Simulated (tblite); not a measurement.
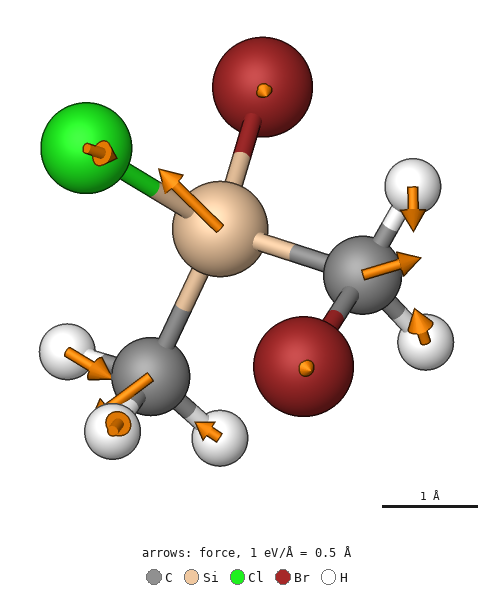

Starting geometry of C₂H₅Br₂ClSi with the computed forces as orange arrows. The picture is a ball-and-stick view, seen from a free direction.

All numbers below come from GFN2-xTB geometry optimisation, gas phase (tblite). 

Q: What follows when this structure is relaxed?

A: It isn't relaxed: the largest force vector, on the Si atom, is 1.85 eV/Å. The final displacements have little in common with the starting forces (cosine between the two patterns 0.25). After 70 geometry steps the energy has fallen by 0.333 eV. The largest move after the best rigid fit is that of an H atom, 0.38 Å. Largest moves by element: H 0.38 Å, Br 0.37 Å, Cl 0.26 Å, C 0.13 Å, Si 0.09 Å. Near-neighbour distances that change, for instance: Cl–Si 2.106 → 2.014 Å, C–Si 1.861 → 1.912 Å, C–Si 1.849 → 1.892 Å, C–H 1.125 → 1.087 Å. Among the angles between lasting bonds that change: Br–Si–C 113.4° → 103.4°, C–Si–Cl 107.9° → 113.2°, H–C–H 112.5° → 107.6°. Among other motions, groups turn about C–Si by about 20°. The run took 0.96 s on 1 thread of Arm Neoverse N1, with other jobs on the host.
